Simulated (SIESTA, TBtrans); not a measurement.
# Transport through 5 atomic layers of AlP(001), P-terminated, between Pt(100) leads (relaxed at zero bias, lead layers held), part 2 of 3

Which level of theory is enough for the transmission of 5 atomic layers of AlP(001), P-terminated, between Pt(100) leads (relaxed at zero bias, lead layers held)? The current runs along the third cell vector; the first and last atoms are layers of the leads.

SIESTA 5.4.2 and TBtrans 5.4.2; PBE, numerical atomic orbitals (DZP), PseudoDojo norm-conserving files converted to PSML; other levels are named step by step (the session's first sound run).

So far. Step 2 (Relaxation with the leads held): The path lists 4 of the run's 5 geometries; the energy of the last one is missing from the table. From the first geometry to the last the energy changes by -0.353 eV.

## Step 3: The electrode

This step: PBE, numerical atomic orbitals (DZP), PseudoDojo norm-conserving files converted to PSML; periodic bulk run (SIESTA 5.4.2).

System of this step: principal layer of the lead. The cell holds 8 atoms: 8 Pt. Cell: a = 3.970 Å, b = 3.970 Å, c = 7.940 Å, α = 90.0°, β = 90.0°, γ = 90.0°. The structure's axis is c.

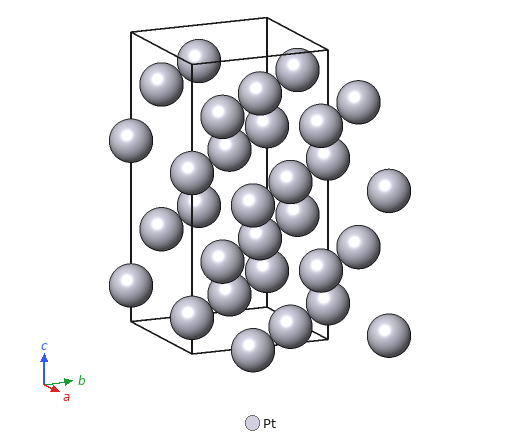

The cell of this step (platinum light grey). 2×1×1 cells are drawn. Some periodic images of atoms are drawn too.

The half-infinite leads enter through self-energies, which come from the Hamiltonian of one bulk principal layer. This run also gives the lead's Fermi level, to which the junction is matched.

The input, ELEC.fdf:

```
SystemLabel ELEC
NumberOfAtoms 8
NumberOfSpecies 3
%block ChemicalSpeciesLabel
  1 78 Pt
  2 15 P
  3 13 Al
%endblock ChemicalSpeciesLabel
LatticeConstant 1.0 Ang
%block LatticeVectors
  3.970000 0.000000 0.000000
  0.000000 3.970000 0.000000
  0.000000 0.000000 7.940000
%endblock LatticeVectors
AtomicCoordinatesFormat Ang
%block AtomicCoordinatesAndAtomicSpecies
  0.000000 0.000000 0.992500 1
  1.985000 1.985000 0.992500 1
  1.985000 0.000000 2.977500 1
  0.000000 1.985000 2.977500 1
  0.000000 0.000000 4.962500 1
  1.985000 1.985000 4.962500 1
  1.985000 0.000000 6.947500 1
  0.000000 1.985000 6.947500 1
%endblock AtomicCoordinatesAndAtomicSpecies
XC.Functional GGA
XC.Authors PBE
PAO.BasisSize DZP
PAO.EnergyShift 0.01 Ry
PAO.SplitNorm 0.15
Mesh.Cutoff 300 Ry
ElectronicTemperature 300 K
Spin non-polarized
MaxSCFIterations 200
SCF.MustConverge true
SCF.DM.Tolerance 0.0001
SCF.H.Tolerance 0.001 eV
SCF.Mixer.Method Pulay
SCF.Mixer.Weight 0.05
SCF.Mixer.History 10
WriteMullikenPop 1
%block kgrid.MonkhorstPack
  8 0 0 0.0
  0 8 0 0.0
  0 0 12 0.0
%endblock kgrid.MonkhorstPack
Diag.ParallelOverK true
TS.HS.Save true
TS.DE.Save true
```

The run is started by

```
$ OMP_NUM_THREADS=1 mpirun -n 4 siesta ELEC.fdf > periodic.lead.out
```

Log:

```text
[set-up: chosen lines alone; mixer, timer, moment and ruler lines and repeats of a warning are left out throughout]
                           *  WELCOME TO SIESTA  *
reinit: Reading from file ELEC.fdf
reinit: System Label: ELEC
Semicore shell(s) with  8 electrons included in the valence for Pt
%block PAO.Basis                 # Define Basis set
# WARNING: This information might be incomplete!
Pt                    5                    # Species label, number of l-shells
 n=5   0   1                         # n, l, Nzeta
   2.496
   1.000
 n=6   0   2                         # n, l, Nzeta
   6.393      4.658
   1.000      1.000
 n=5   1   1                         # n, l, Nzeta
   2.949
   1.000
 n=6   1   1                         # n, l, Nzeta
   6.393
   1.000
 n=5   2   2                         # n, l, Nzeta
   4.859      3.270
   1.000      1.000
P                     2                    # Species label, number of l-shells
 n=3   0   2                         # n, l, Nzeta
   4.859      3.414
   1.000      1.000
 n=3   1   2 P   1                   # n, l, Nzeta, Polarization, NzetaPol
   6.081      4.321
   1.000      1.000
Al                    2                    # Species label, number of l-shells
 n=3   0   2                         # n, l, Nzeta
   6.130      4.449
   1.000      1.000
 n=3   1   2 P   1                   # n, l, Nzeta, Polarization, NzetaPol
   7.969      5.883
   1.000      1.000
%endblock PAO.Basis
siesta: System type = bulk
initatomlists: Number of atoms, orbitals, and projectors:      8   152   256
redata: Spin configuration                          = none
redata: Mesh Cutoff                                 =   300.0000 Ry
redata: Max. number of SCF Iter                     =      200
Total number of electrons:   144.000000
siesta: k-grid: Number of k-points = 424
Attempting to read DM from file... Failed...
InitMesh: MESH = 48 x 48 x 90 = 207360
InitMesh: Mesh cutoff (required, used) =   300.000   355.096 Ry
[...]
iscf     Eharris(eV)        E_KS(eV)     FreeEng(eV)     dDmax    Ef(eV) dHmax(eV)
   scf:    1   -28371.127373   -28402.120645   -28402.149347  1.024533  0.466691  9.488851
   scf:    2   -28409.007988   -28405.614736   -28405.644278  0.077536  0.211273  8.510720
   scf:    3   -28426.274392   -28419.865586   -28419.902505  0.588561 -2.044163  0.101860
   scf:    4   -28419.871325   -28419.872344   -28419.909075  0.014690 -1.982768  0.155258
   scf:    5   -28419.874592   -28419.873744   -28419.911260  0.011533 -2.054573  0.011317
   scf:    6   -28419.873745   -28419.873745   -28419.911264  0.000118 -2.055221  0.009503
   scf:    7   -28419.873738   -28419.873744   -28419.911273  0.000676 -2.060501  0.000355
mix: Pulay -- inversion failed, > SVD [rank/size] 3 / 6
   scf:    8   -28419.873744   -28419.873744   -28419.911273  0.000019 -2.060435  0.000077
SCF Convergence by DM+H criterion
max |DM_out - DM_in|         :     0.0000192685
max |H_out - H_in|      (eV) :     0.0000774598
SCF cycle converged after 8 iterations
[...]
siesta: E_KS(eV) =           -28419.8737
[...]
Max    0.005025    constrained
[...]
siesta: Final energy (eV):
siesta:  Band Struct. =   -4672.665857
siesta:       Kinetic =    8100.713363
siesta:       Hartree =    4254.473955
siesta:         Edftu =       0.000000
siesta:       Eso     =       0.000000
siesta:    Ext. field =       0.000000
siesta:         Exch. =   -4855.865259
siesta:         Corr. =    -313.940213
siesta:     Bulk bias =       0.000000
siesta:   Exch.-corr. =   -5169.805471
siesta:  Ion-electron =  -17576.542011
siesta:       Ion-ion =  -18028.713579
siesta:       Ekinion =       0.000000
siesta: D3 dispersion =       0.000000
siesta:         Total =  -28419.873744
siesta:         Fermi =      -2.060435
[...]
WARNING: BASIS_ENTHALPY and BASIS_HARRIS_ENTHALPY files are deprecated. They will be removed in future releases.
[...]
Mulliken Atomic Populations:
Atom #   charge [q] valence [e]  Species
     1     0.000000   18.000000  Pt
     2    -0.000000   18.000000  Pt
     3     0.000000   18.000000  Pt
     4    -0.000000   18.000000  Pt
     5     0.000000   18.000000  Pt
     6    -0.000000   18.000000  Pt
     7     0.000000   18.000000  Pt
     8    -0.000000   18.000000  Pt
--------------------
 Total     0.000000
[...]
Job completed
Job completed
```

Elapsed: 24 s, on 4 MPI ranks of Arm Neoverse V1, shared host; peak memory 0.82 GiB.

This step gave:

- free energy: -28419.9113 eV
- Fermi energy: -2.060 eV
- orbitals: 152
- largest coupling past the next principal layer: 0 eV

SIESTA lists orbital radii in bohr. The longest on the lead's atoms, 6.39 bohr, is 3.38 Å, so two such orbitals overlap up to 6.77 Å; the nearest atoms of layers two apart are 10.12 Å apart. The projectors of the pseudopotentials let the Hamiltonian reach a little farther than the overlap.

The open system couples each principal layer to its neighbours alone. The stored Hamiltonian has no element past the next layer.

## Step 4: The junction at zero bias, case PBE, DZP, periodic

This step: PBE, numerical atomic orbitals (DZP), PseudoDojo norm-conserving files converted to PSML; periodic run of the junction (SIESTA 5.4.2).

System of this step: 5 atomic layers of AlP(001), P-terminated, between Pt(100) leads as built, then relaxed. The cell holds 31 atoms: 26 Pt, 3 P and 2 Al. Its edges and angles: a = 3.970 Å, b = 3.970 Å, c = 32.308 Å, α = 90.0°, β = 90.0°, γ = 90.0°. Regions: left electrode layer, 8 atoms (8 Pt); scattering region, 15 atoms (10 Pt, 3 P and 2 Al); right electrode layer, 8 atoms (8 Pt). The structure's axis is c.

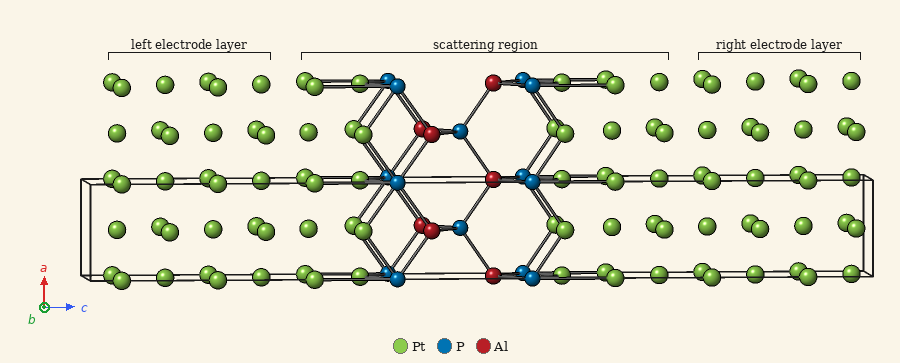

The cell of this step (platinum green, phosphorus blue, aluminium red). 2×1×1 cells are drawn. Some periodic images of atoms are drawn too.

The junction runs as a periodic cell, and its Hamiltonian is saved for the transmission.

The input, DEV.fdf:

```
SystemLabel DEV
NumberOfAtoms 31
NumberOfSpecies 3
%block ChemicalSpeciesLabel
  1 78 Pt
  2 15 P
  3 13 Al
%endblock ChemicalSpeciesLabel
LatticeConstant 1.0 Ang
%block LatticeVectors
  3.970000 0.000000 0.000000
  0.000000 3.970000 0.000000
  0.000000 0.000000 32.308392
%endblock LatticeVectors
AtomicCoordinatesFormat Ang
%block AtomicCoordinatesAndAtomicSpecies
  0.000000 0.000000 0.992500 1
  1.985000 1.985000 0.992500 1
  1.985000 0.000000 2.977500 1
  0.000000 1.985000 2.977500 1
  0.000000 0.000000 4.962500 1
  1.985000 1.985000 4.962500 1
  1.985000 0.000000 6.947500 1
  0.000000 1.985000 6.947500 1
  0.000000 -0.000000 8.958682 1
  1.985000 1.985000 8.899819 1
  1.985000 0.000000 10.963438 1
  0.000000 1.985000 11.027878 1
  0.000000 -0.000000 12.376457 2
  1.985000 0.000000 13.790638 3
  1.985000 1.985000 15.161599 2
  0.000000 1.985000 16.532187 3
  0.000000 0.000000 17.947472 2
  1.985000 0.000000 19.295372 1
  -0.000000 1.985000 19.359198 1
  0.000000 0.000000 21.368843 1
  1.985000 1.985000 21.430544 1
  1.985000 0.000000 23.395348 1
  0.000000 1.985000 23.381078 1
  0.000000 0.000000 25.360892 1
  1.985000 1.985000 25.360892 1
  1.985000 0.000000 27.345892 1
  0.000000 1.985000 27.345892 1
  0.000000 0.000000 29.330892 1
  1.985000 1.985000 29.330892 1
  1.985000 0.000000 31.315892 1
  0.000000 1.985000 31.315892 1
%endblock AtomicCoordinatesAndAtomicSpecies
XC.Functional GGA
XC.Authors PBE
PAO.BasisSize DZP
PAO.EnergyShift 0.01 Ry
PAO.SplitNorm 0.15
Mesh.Cutoff 300 Ry
ElectronicTemperature 300 K
Spin non-polarized
MaxSCFIterations 200
SCF.MustConverge true
SCF.DM.Tolerance 0.0001
SCF.H.Tolerance 0.001 eV
SCF.Mixer.Method Pulay
SCF.Mixer.Weight 0.05
SCF.Mixer.History 10
WriteMullikenPop 1
%block kgrid.MonkhorstPack
  8 0 0 0.0
  0 8 0 0.0
  0 0 2 0.0
%endblock kgrid.MonkhorstPack
%block TS.Elecs
  Left
  Right
%endblock TS.Elecs
%block TS.Elec.Left
  HS ELEC.TSHS
  DM-init bulk
  chemical-potential Left
  semi-inf-direction -A3
  electrode-position 1
  bulk true
  Eta 0.0001 eV
  Out-of-core true
  tbt.Out-of-core false
%endblock TS.Elec.Left
%block TS.Elec.Right
  HS ELEC.TSHS
  DM-init bulk
  chemical-potential Right
  semi-inf-direction +A3
  electrode-position end -1
  bulk true
  Eta 0.0001 eV
  Out-of-core true
  tbt.Out-of-core false
%endblock TS.Elec.Right
%block TS.ChemPots
  Left
  Right
%endblock TS.ChemPots
%block TS.ChemPot.Left
  mu V/2
  contour.eq
    begin
      C-Left
      T-Left
    end
%endblock TS.ChemPot.Left
%block TS.Contour.C-Left
  part circle
  from -120.0 eV + V/2 to -10 kT + V/2
  points 40
  method g-legendre
%endblock TS.Contour.C-Left
%block TS.Contour.T-Left
  part tail
  from prev to inf
  points 10
  method g-fermi
%endblock TS.Contour.T-Left
%block TS.ChemPot.Right
  mu -V/2
  contour.eq
    begin
      C-Right
      T-Right
    end
%endblock TS.ChemPot.Right
%block TS.Contour.C-Right
  part circle
  from -120.0 eV - V/2 to -10 kT - V/2
  points 40
  method g-legendre
%endblock TS.Contour.C-Right
%block TS.Contour.T-Right
  part tail
  from prev to inf
  points 10
  method g-fermi
%endblock TS.Contour.T-Right
TS.Elecs.Neglect.Principal true
TS.Contours.Eq.Pole 2.5 eV
%block TS.Contours.nEq
  neq
%endblock TS.Contours.nEq
%block TS.Contour.nEq.neq
  part line
  from -|V|/2 - 5 kT to |V|/2 + 5 kT
  delta 0.02 eV
  method mid-rule
%endblock TS.Contour.nEq.neq
Diag.ParallelOverK true
SaveElectrostaticPotential true
DM.UseSaveDM true
SolutionMethod diagon
TS.HS.Save true
```

The run is started by

```
$ OMP_NUM_THREADS=1 mpirun -n 4 siesta DEV.fdf > periodic.scf0.out
```

Log:

```text
[set-up: chosen lines alone; mixer, timer, moment and ruler lines and repeats of a warning are left out throughout]
                           *  WELCOME TO SIESTA  *
reinit: Reading from file DEV.fdf
reinit: System Label: DEV
Semicore shell(s) with  8 electrons included in the valence for Pt
# WARNING: This information might be incomplete!
siesta: System type = bulk
initatomlists: Number of atoms, orbitals, and projectors:     31   559   922
redata: Spin configuration                          = none
redata: Mesh Cutoff                                 =   300.0000 Ry
redata: Max. number of SCF Iter                     =      200
Total number of electrons:   489.000000
siesta: k-grid: Number of k-points = 77
Attempting to read DM from file... Failed...
InitMesh: MESH = 48 x 48 x 360 = 829440
InitMesh: Mesh cutoff (required, used) =   300.000   343.144 Ry
[...]
iscf     Eharris(eV)        E_KS(eV)     FreeEng(eV)     dDmax    Ef(eV) dHmax(eV)
   scf:    1   -87428.909115   -91185.892702   -91185.983767  1.087784  0.203245296.452483
   scf:    2    66641.033488   -45175.521134   -45175.559375 16.430851  1.288177**********
   scf:    3   -93254.488468   -92821.548807   -92821.622838 16.529169 -0.902711 55.723546
   scf:    4   -91608.570773   -92632.688119   -92632.781451  0.511013 -0.794647133.703364
   scf:    5   -91828.817320   -92649.390352   -92649.476748  0.396675 -0.907848125.213015
   scf:    6   -92930.150670   -92988.326993   -92988.432008  0.228556 -0.939132 43.490148
   scf:    7   -93036.175484   -93017.428993   -93017.527586  0.053023 -0.985923 22.324141
   scf:    8   -91945.107695   -92709.395654   -92709.476205  0.527708 -1.625350107.512983
   scf:    9   -92552.186884   -92634.489680   -92634.562170  0.117723 -1.807570120.615570
   scf:   10   -92762.352095   -92709.829732   -92709.916421  0.127697 -1.922003120.066901
   scf:   11   -93081.662824   -93047.902747   -93048.010204  0.232508 -2.330132 18.973763
   scf:   12   -92994.370948   -93029.499554   -93029.604936  0.084187 -2.314769 32.666239
   scf:   13   -93040.880303   -93053.499880   -93053.605318  0.090085 -2.354672 11.970864
   scf:   14   -93058.407601   -93056.738711   -93056.844630  0.020762 -2.365949  6.211185
   scf:   15   -93057.578655   -93057.868057   -93057.974479  0.022462 -2.389845  1.318380
   scf:   16   -93057.518242   -93057.783191   -93057.890376  0.004951 -2.397520  2.517357
   scf:   17   -93057.723030   -93057.777385   -93057.885008  0.004889 -2.404741  2.940439
   scf:   18   -93057.982262   -93057.906730   -93058.014788  0.008611 -2.412003  1.506367
   scf:   19   -93057.954470   -93057.958147   -93058.065866  0.002376 -2.410807  0.262279
   scf:   20   -93057.944842   -93057.957248   -93058.064801  0.002828 -2.412365  0.608759
   scf:   21   -93057.938448   -93057.960183   -93058.068029  0.003368 -2.423774  0.438940
   scf:   22   -93057.962955   -93057.965658   -93058.073514  0.001656 -2.428941  0.128430
   scf:   23   -93057.965496   -93057.965746   -93058.073679  0.001180 -2.433104  0.053918
   scf:   24   -93057.965796   -93057.965778   -93058.073750  0.000391 -2.434435  0.045009
   scf:   25   -93057.966472   -93057.966160   -93058.074284  0.000844 -2.436422  0.030799
   scf:   26   -93057.966454   -93057.966362   -93058.074661  0.001072 -2.438334  0.025447
   scf:   27   -93057.966321   -93057.966344   -93058.074684  0.000211 -2.438873  0.020564
   scf:   28   -93057.966337   -93057.966342   -93058.074704  0.000182 -2.439256  0.012718
   scf:   29   -93057.966327   -93057.966336   -93058.074711  0.000124 -2.439464  0.010579
   scf:   30   -93057.966349   -93057.966343   -93058.074719  0.000128 -2.439521  0.006407
   scf:   31   -93057.966326   -93057.966336   -93058.074727  0.000300 -2.439976  0.002691
   scf:   32   -93057.966322   -93057.966329   -93058.074728  0.000135 -2.440314  0.001800
   scf:   33   -93057.966327   -93057.966328   -93058.074728  0.000026 -2.440382  0.001443
   scf:   34   -93057.966332   -93057.966330   -93058.074728  0.000012 -2.440383  0.000937
SCF Convergence by DM+H criterion
max |DM_out - DM_in|         :     0.0000119935
max |H_out - H_in|      (eV) :     0.0009372432
SCF cycle converged after 34 iterations
[...]
siesta: E_KS(eV) =           -93057.9663
[...]
Max    0.274476    constrained
[...]
siesta: Final energy (eV):
siesta:  Band Struct. =  -15554.653025
siesta:       Kinetic =   26589.333011
siesta:       Hartree =  107048.452278
siesta:         Edftu =       0.000000
siesta:       Eso     =       0.000000
siesta:    Ext. field =       0.000000
siesta:         Exch. =  -15984.667208
siesta:         Corr. =   -1046.277245
siesta:     Bulk bias =       0.000000
siesta:   Exch.-corr. =  -17030.944453
siesta:  Ion-electron = -243952.705950
siesta:       Ion-ion =   34287.898783
siesta:       Ekinion =       0.000000
siesta: D3 dispersion =       0.000000
siesta:         Total =  -93057.966330
siesta:         Fermi =      -2.440383
siesta: Atomic forces (eV/Ang):
siesta:      1   -0.000000   -0.000000    0.074197
siesta:      2   -0.000000   -0.000000   -0.032889
siesta:      3    0.000000    0.000000   -0.020708
siesta:      4   -0.000000   -0.000000    0.057244
siesta:      5   -0.000000    0.000000   -0.174298
siesta:      6   -0.000000    0.000000    0.148974
siesta:      7   -0.000000   -0.000000   -0.022202
siesta:      8   -0.000000    0.000000   -0.246221
siesta:      9   -0.000000   -0.000000    0.144974
siesta:     10   -0.000000    0.000000    0.059665
siesta:     11    0.000000   -0.000000    0.069866
siesta:     12   -0.000000    0.000000    0.166836
siesta:     13    0.000000   -0.000000    0.010187
siesta:     14   -0.000000    0.000000   -0.007819
siesta:     15   -0.000000   -0.000000   -0.000448
siesta:     16   -0.000000    0.000000    0.012519
siesta:     17    0.000000   -0.000000   -0.011264
siesta:     18   -0.000000   -0.000000   -0.130816
siesta:     19    0.000000   -0.000000   -0.035094
siesta:     20   -0.000000    0.000000   -0.121102
siesta:     21    0.000000    0.000000   -0.051975
siesta:     22   -0.000000   -0.000000    0.017665
siesta:     23   -0.000000    0.000000   -0.048166
siesta:     24    0.000000    0.000000    0.274476
siesta:     25    0.000000    0.000000   -0.045056
siesta:     26    0.000000   -0.000000   -0.067298
siesta:     27   -0.000000    0.000000    0.020359
siesta:     28   -0.000000   -0.000000   -0.068922
siesta:     29   -0.000000    0.000000    0.038977
siesta:     30   -0.000000    0.000000    0.027967
siesta:     31    0.000000    0.000000   -0.017094
siesta: ----------------------------------------
siesta:    Tot   -0.000000   -0.000000    0.022535
[...]
WARNING: BASIS_ENTHALPY and BASIS_HARRIS_ENTHALPY files are deprecated. They will be removed in future releases.
[...]
Mulliken Atomic Populations:
Atom #   charge [q] valence [e]  Species
     1    -0.000704   18.000704  Pt
     2     0.000126   17.999874  Pt
     3     0.000713   17.999287  Pt
     4    -0.000539   18.000539  Pt
     5     0.002683   17.997317  Pt
     6    -0.003675   18.003675  Pt
     7    -0.005674   18.005674  Pt
     8    -0.004538   18.004538  Pt
     9    -0.032683   18.032683  Pt
    10    -0.030640   18.030640  Pt
    11     0.059788   17.940212  Pt
    12     0.018248   17.981752  Pt
    13     0.178799    4.821201  P
    14    -0.419200    3.419200  Al
    15     0.475501    4.524499  P
    16    -0.419045    3.419045  Al
    17     0.177581    4.822419  P
    18     0.017171   17.982829  Pt
    19     0.059786   17.940214  Pt
    20    -0.030775   18.030775  Pt
    21    -0.028175   18.028175  Pt
    22    -0.005457   18.005457  Pt
    23    -0.006248   18.006248  Pt
    24     0.001285   17.998715  Pt
    25    -0.004821   18.004821  Pt
    26     0.000074   17.999926  Pt
    27     0.001466   17.998534  Pt
    28    -0.000506   18.000506  Pt
    29     0.000351   17.999649  Pt
    30    -0.000415   18.000415  Pt
    31    -0.000476   18.000476  Pt
--------------------
 Total    -0.000000
[...]
Job completed
Job completed
```

Run time: 8.5 min. Hardware: 4 MPI ranks; peak memory 1.4 GiB.

Numbers from this step:

* free energy: -93058.0747 eV
* Fermi energy: -2.440 eV
* orbitals: 559
* lead step: 0.008275 eV

This run is periodic; the leads' self-energies come in only at the next step. Counted from each run's Fermi level, the end layer's on-site energies lie 0.0083 eV from those of the bulk electrode, a small step on average.

(Part 2 of 3 ends here.)

[Logs are printed without paths, hosts, clocks, repeated set-up lines and the standing remarks that a program may print on its own settings, such as how far it seeks lower states.]

[Hosts, paths, dates, database ids (printed as entryN), source tags and the programs' standing remarks are cut or masked in the printed files.]

[The hand estimate by Mott's formula is printed only where it lies within 25 % of the full integral.]
